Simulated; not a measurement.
# CO on Ir(111), fcc start, 2x2 cell: work function, bands and core levels, part 3 of 4

Wanted: core-level shifts and unfolded surface bands for CO on Ir(111), fcc start, 2x2 cell.

DFT, PBE, plane-wave PAW, scalar-relativistic; PAW set soft_1 (the session's first sound run).

So far, work function, upper face (eV): step 2 (the clean face) 5.48; step 3 (relaxation) 6.38.

### 4. Layer-resolved bands, DOS and potential (continued)

This run's widths, added to any smearing of the DOS itself: Gaussian 0.15 eV, Lorentzian 0.05 eV plus 0.05 an eV of depth. Intensity against binding energy, zero at the Fermi level; values in % of the maximum within 13 eV:

```
binding energy (eV)  21.2 eV  40.8 eV  1486.7 eV  5414.7 eV  5950 eV
                0.0     33.5     24.2       35.3       35.4     35.4
                2.5     61.6     48.8       63.6       64.0     64.1
                5.0     69.9     57.2       62.2       62.6     62.7
                7.5     24.3     23.0       20.0       22.3     22.8
               10.0        -     17.5       3.85       3.45     3.55
               12.5        -    0.988      0.445      0.437    0.443
               15.0        -    0.436      0.226      0.215    0.217
               17.5        -    0.434      0.180      0.146    0.147
               20.0        -     1.16      0.314      0.168    0.167
               22.5        -     16.5       3.69       1.36     1.33
```

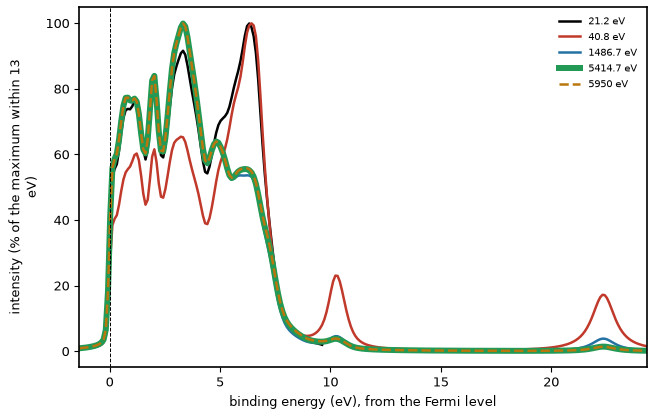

Intensity against binding energy.

Maxima picked by a test of local sharpness, so broad peaks and shoulders can be missing; peaks within 0.45 eV of a curve's cut are left out. Valence peaks, by row:

```
photon energy (eV)  binding energy (eV)  height (% of the maximum within 13 eV)  main shell  its share (%)
              21.2                  6.3                                     100       Ir 5d          39.91
              21.2                  3.3                                   91.64       Ir 5d          90.38
              21.2                    2                                   81.41       Ir 5d          88.71
              21.2                  1.2                                   76.74       Ir 5d          83.32
              40.8                22.35                                   17.29        O 2s          43.52
              40.8                10.25                                   23.27        C 2s          36.65
              40.8                 6.45                                     100        O 2p           53.8
              40.8                 3.25                                   65.49       Ir 5d          78.31
              40.8                    2                                   61.86       Ir 5d          76.09
              40.8                  1.2                                   60.45       Ir 5d          67.49
              1487                10.25                                   4.645       Ir 5d          53.02
              1487                 4.85                                   63.45       Ir 5d           98.6
              1487                 3.35                                     100       Ir 5d          98.83
              1487                    2                                   85.28       Ir 5d          98.87
              1487                 1.15                                   76.75       Ir 5d           98.7
              1487                 0.75                                   77.56       Ir 5d          98.83
              5415                 6.15                                   55.58       Ir 5d          93.59
              5415                 4.85                                   64.01       Ir 5d           97.6
              5415                 3.35                                     100       Ir 5d          97.62
              5415                    2                                   84.83       Ir 5d          97.72
              5415                 1.15                                    77.1       Ir 5d          97.42
              5415                 0.75                                   77.53       Ir 5d          97.61
              5950                 6.15                                   55.85       Ir 5d          92.99
              5950                 4.85                                   64.03       Ir 5d          97.37
              5950                 3.35                                     100       Ir 5d          97.38
              5950                    2                                   84.81       Ir 5d          97.49
              5950                 1.15                                   77.14       Ir 5d          97.16
              5950                  0.8                                   77.54       Ir 5d          97.33
```

The planar mean, electrostatic potential oscillates, so the rows of the table below give means over windows of 1 Å about each position, cut where the curve ends. Its maxima inside the range that stand out by 2 % of the span (Å: eV): 8.6: -1.46, 10.8: -2.16, 13.0: -1.59. Its minima: 7.6: -24.6, 9.8: -25.2, 11.9: -25.0, 14.2: -24.6.

From the Fermi level. Table of planar mean, electrostatic potential by z; means over each step:

```
z (Å)  planar mean, electrostatic potential (eV)
    0                                       5.92
    1                                       5.65
    2                                       5.50
    3                                       5.50
    4                                       5.49
    5                                       5.38
    6                                       3.63
    7                                      -13.9
    8                                      -14.4
    9                                      -9.67
   10                                      -19.6
   11                                      -6.93
   12                                      -21.5
   13                                      -5.32
   14                                      -20.4
   15                                      -6.71
   16                                       2.06
   17                                       3.78
   18                                       6.20
   19                                       6.39
   20                                       6.40
   21                                       6.40
   22                                       6.40
   23                                       6.35
```

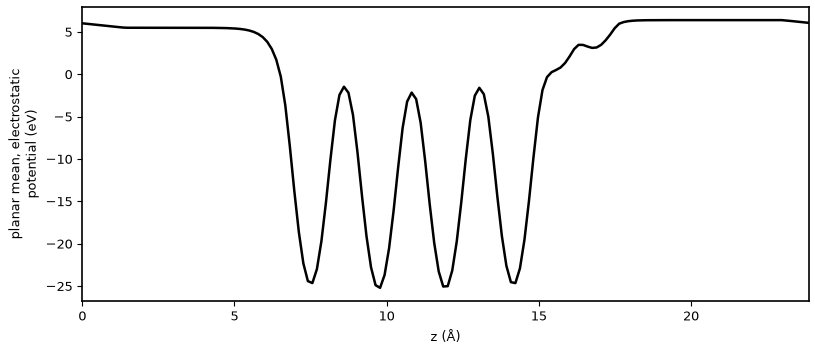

Planar mean, electrostatic potential against z.

The intensity has structure finer than the step of the table below, so its rows give means over 2.5 eV, whole bins alone (the curve runs from -24.3 to 1.38 eV). Peaks (eV: height): O K -6.42: 99.9; O K, E along x -6.03: 94.7; O K, E along y -6.12: 102, -1.23: 54.2; O K, E along z -6.72: 168; C K -22.32: 13.9, -10.32: 24.8, -6.22: 99.7.

Shapes are the site's partial DOS without matrix elements, which overweights lines from ligand s bands. Intensity against emission energy less the core level's binding energy, zero at the Fermi level; means over each step; 7 of 9 lines; values in % of the unpolarised maximum:

```
emission energy less the core level's binding energy (eV)    O K  O K, E along x  O K, E along y  O K, E along z    C K  C K, E along x  C K, E along y
                                                    -22.5   3.52          0.0779          0.0714            10.4   8.37          0.0806          0.0684
                                                    -20.0  0.692          0.0971          0.0949            1.88   1.40          0.0845          0.0863
                                                    -17.5  0.294           0.140           0.138           0.602  0.417           0.122           0.128
                                                    -15.0  0.365           0.225           0.223           0.645  0.435           0.202           0.213
                                                    -12.5  0.923           0.427           0.427            1.91   1.56           0.405           0.432
                                                    -10.0   5.44            1.19            1.23            13.9   12.8            1.31            1.47
                                                     -7.5   42.5            24.4            26.9            76.3   32.6            38.7            42.4
                                                     -5.0   48.4            62.2            54.2            28.9   39.2            53.3            52.0
                                                     -2.5   25.3            36.0            35.5            4.40   4.43            4.56            4.79
                                                      0.0   10.9            11.1            19.6            1.45   4.54            4.86            7.12
```

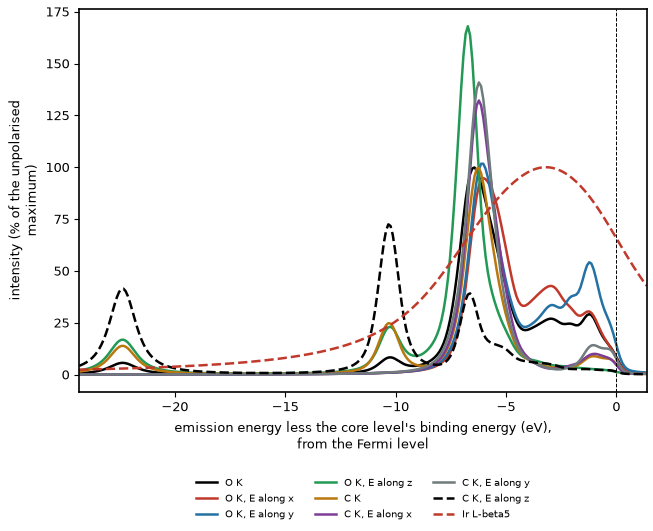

Intensity, plotted against emission energy less the core level's binding energy.

The spectra weight each projected shell by its atomic cross section (Dirac–Hartree–Slater) and angular factor, for linear light with the analyser at 10° from the polarisation. Broadening, on top of any smearing of the DOS itself: a Gaussian of 0.15 eV and a Lorentzian of 0.05 eV plus 0.05 times the binding energy (full widths), Fermi edge at 300 K. Each atom is damped by exp[−depth/(λ cos θ)], θ = 75° from the normal, λ from the universal curve. Curves are cut 10 eV under the photon energy, above any shell that the free atom's threshold puts out of reach, or at the lower edge of the window: 9.7 eV at 21.2 eV, 24.4 eV at 40.8 eV, 24.4 eV at 1486.7 eV, 24.4 eV at 5414.7 eV and 24.4 eV at 5950 eV. A star in tables and legends marks shells that hold the states left over by the projection (2.0 % of the filled ones), a stand-in for orbitals that the files don't project on. Dipole terms alone, which is rough above 3 keV; no background, satellites or final-state effects.

Share of each shell in the spectrum's area (%), by photon energy:

```
shell  21.2 eV  40.8 eV  1486.7 eV  5414.7 eV  5950 eV
 O 2s      0.0      3.9        1.8        0.6      0.6
 O 2p     15.9     32.8        0.2        0.0      0.0
 C 2s      0.3      3.9        0.4        0.1      0.1
 C 2p     10.2     11.3        0.0        0.0      0.0
Ir 6s      0.2      0.0        2.0        4.5      5.0
Ir 5d     73.0     48.1       95.5       94.4     93.9
```

Regions along c: top from 13.7 to 20.9 Å, middle from 10.3 to 13.7 Å, bottom from 3.5 to 10.3 Å.

The largest force component on a free atom is 0.077 eV/Å, so the geometry isn't quite at rest for these settings. At the Fermi level the DOS is 19.34 states/eV a cell, and on the broadened curves Ir 5d holds 92 % of the total there.

### 5. With spin–orbit coupling

This step: DFT, PBE, plane-wave PAW, with spin-orbit coupling; PAW set soft_1.

Spin–orbit coupling splits and shifts levels of heavy atoms, so the bands are solved again with spinors.

File input.yaml:

```yaml
crystal:
  lattice:
    - [5.4730064864, 0.0, 0.0]
    - [2.7365032432, 4.7397626523, 0.0]
    - [0.0, 0.0, 24.0130366253]
  atoms:
    - { symbol: O, position: [0.2574678105, 0.2574568319, 0.7040143788] }
    - { symbol: C, position: [0.2533206142, 0.253311327, 0.6549333084] }
    - { symbol: Ir, position: [-0.0056368248, -0.0055912398, 0.5872091068] }
    - { symbol: Ir, position: [0.4997877517, -0.005641686, 0.5921660271] }
    - { symbol: Ir, position: [-0.00570714, 0.4998316315, 0.5921684146] }
    - { symbol: Ir, position: [0.5029996917, 0.5030639516, 0.5882420263] }
    - { symbol: Ir, position: [0.833365542, 0.3328936892, 0.4967550146] }
    - { symbol: Ir, position: [0.3331809997, 0.3332311379, 0.4973100333] }
    - { symbol: Ir, position: [0.8346890784, 0.8347572645, 0.4963002627] }
    - { symbol: Ir, position: [0.3328309508, 0.833413741, 0.496753283] }
    - { symbol: Ir, position: [0.166666667, 0.166666667, 0.405377533] }
    - { symbol: Ir, position: [0.666666667, 0.166666667, 0.405377533] }
    - { symbol: Ir, position: [0.166666667, 0.666666667, 0.405377533] }
    - { symbol: Ir, position: [0.666666667, 0.666666667, 0.405377533] }
    - { symbol: Ir, position: [0.0, 0.0, 0.312330344] }
    - { symbol: Ir, position: [0.5, 0.0, 0.312330344] }
    - { symbol: Ir, position: [0.0, 0.5, 0.312330344] }
    - { symbol: Ir, position: [0.5, 0.5, 0.312330344] }
kpoints:
  mp_grid: { grid: [12, 12, 1] }
  band_path:
    path:
      - [0.6666666666667, 0.3333333333333, 0.0]
      - [0.0, 0.0, 0.0]
      - [0.5, 0.0, 0.0]
      - [0.6666666666667, 0.3333333333333, 0.0]
    npoints: 20
scf:
  occupations: { method: fermi_dirac, width: 0.05 }
  n_extra_bands: 36
hamiltonian:
  xc: pbe
  pseudopotentials: { kind: paw_fr, paw: { folder: soft_1 } }
output:
  forces: true
  write_potential: true
  volumetric_format: []
  fatbands: true
efield:
  axis: 3
  dipole_correction: true
magnetization:
  noncollinear: true
  spin_orbit: true
```

Command:

```sh
$ dft run input.yaml --threads 8 --pin off --max-ram 40960MiB --backend cuda --events-out ev --progress --plain --runs-dir out
```

Numbers of over 12 decimals in the logs are rounded to 6 here.

The log of the run:

```text
[...]
non-collinear run that drives no moment, with spin-orbit: no starting moment large enough to seed its density (crystal.atoms[].spin), no starting occupations that ask for one, no magnetisation constraint and no magnetic field, so the semilocal B_xc is pinned to zero
[...]
Crystal: 18 atoms, lattice volume = 622.916 Å³
Basis set: ecut = 420 eV, 12075 PW (Γ), exchange–correlation on 80×80×324 points (8 copies of the dense FFT grid, shifted against one another)
Bands: 318, of which v1, the nominal top of the filled ones, is band 282 counted from 1 (281 counted from 0)
Symmetry: 1 space group operations + 1 with time reversal
[...]
k-points: 74 of 144 (time reversal used)
Projection manifold: j_resolved (fully-relativistic pseudo-atomic orbitals)
[...]
SCF iter   1: F=—  HF=-192313.899165 eV  |F-HF|=—  |Δ(HF+E_count)|=         —  Δρ=4.24e-2  dr2=1.27e1  dr2_m=0.00e0 (ungated)  ethr=3.10e-3  |M|=0.00e0 ∫|m|=0.00e0 μB  |m|>n=0.0e0 m-floor=0.0e0 τ_xc=0.0e0  β_m=1.00  p=-0.000 e·Å  D=-3.84e-8 V/Å  ΔV_dip=0.00 eV  dr2_dipole=1.68e0  V_vac-E_F(+/−)=6.48/6.48 eV  ⟨swp⟩=7.8  Hψ=132338  notcnv=0  defer=9
[...]
spin=Noncollinear: LDOS preconditioning applied to the charge; magnetization (m_x, m_y, m_z) channels mix plain (no charge-response kernel on spin).
SCF iter   2: F=—  HF=-192313.139872 eV  |F-HF|=—  |Δ(HF+E_count)|=   7.59e-1  Δρ=3.44e-2  dr2=8.61e0  dr2_m=0.00e0 (ungated)  ethr=3.10e-3  |M|=0.00e0 ∫|m|=0.00e0 μB  |m|>n=0.0e0 m-floor=0.0e0 τ_xc=0.0e0  β_m=0.78  p=-0.125 e·Å  D=-3.63e-2 V/Å  ΔV_dip=0.87 eV  dr2_dipole=2.19e-1  V_vac-E_F(+/−)=6.20/5.33 eV  ⟨swp⟩=3.0  Hψ=61931  notcnv=0  defer=248
SCF iter   3: F=—  HF=-192311.097941 eV  |F-HF|=—  |Δ(HF+E_count)|=    2.04e0  Δρ=6.35e-3  dr2=4.87e-1  dr2_m=0.00e0 (ungated)  ethr=3.05e-3  |M|=0.00e0 ∫|m|=0.00e0 μB  |m|>n=0.0e0 m-floor=0.0e0 τ_xc=0.0e0  β_m=0.68  p=-0.082 e·Å  D=-2.39e-2 V/Å  ΔV_dip=0.57 eV  dr2_dipole=5.75e-2  V_vac-E_F(+/−)=6.33/5.76 eV  ⟨swp⟩=2.6  Hψ=41655  notcnv=0  defer=264
[...]
SCF 1 converged in 10 iterations: F = -192310.987048 eV  dr2 = 8.36e-8
[...]
SCF converged after 10 iterations
[...]
```

Run time: 35 s. Hardware: 1 × NVIDIA GB200 with 8 threads of Arm Neoverse V2, shared host; peak memory 13 GiB; 3.7 min of CPU time.

Numbers from this step:

```yaml
free_energy: -192310.9870 eV
energy_at_zero_smearing: -192310.9121 eV
smearing_term_ts: 0.1499 eV
fermi_energy: 5.932 eV
work_function_upper_face: 6.382 eV
work_function_lower_face: 5.491 eV
```

Electronic bands along the path, in eV, zero at the Fermi level; # counts the bands kept:

```
point    #84    #85    #86    #87    #88   #89   #90   #91
    K  -0.23  -0.20  -0.17  -0.10  -0.05  0.06  0.08  0.12
    Γ   0.69   0.78   0.78   0.85   0.85  0.88  0.88  0.89
    M  -0.46  -0.40  -0.40  -0.07  -0.07  0.00  0.00  0.12
    K  -0.23  -0.20  -0.17  -0.10  -0.05  0.06  0.08  0.12
```

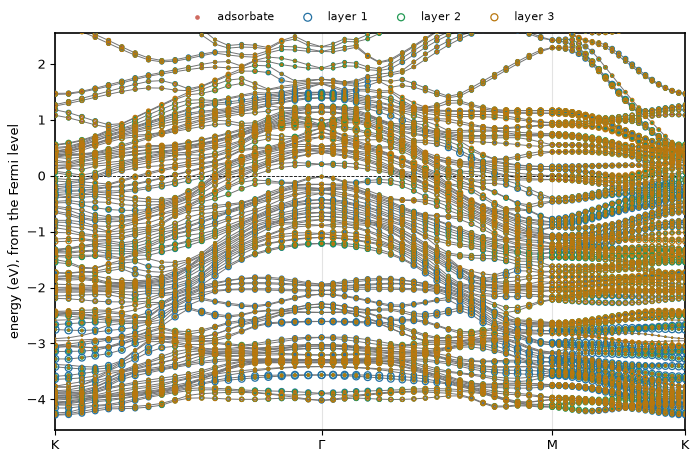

Electronic bands along the path; dots are coloured as in the legend, and their area grows with the weight.

The two runs compared:

```
                      quantity  this run  base run  difference
work function, upper face (eV)    6.3824    6.3957     -0.0133
work function, lower face (eV)    5.4907    5.4959    -0.00520
```

Of the bands kept, 19 cross the Fermi level on this path (spinor bands, one electron each).

[end of part 3 of 4]

[Logs are printed without paths, hosts, clocks, repeated set-up lines and the standing remarks that a program may print on its own settings, such as how far it seeks lower states.]

[Hosts, paths, dates, database ids (printed as entryN), source tags and the programs' standing remarks are cut or masked in the printed files.]

[Maps of the electrostatic potential energy from the program leave out the sawtooth potential of an applied field or a dipole correction, so their vacuum need not be flat; work functions include it.]
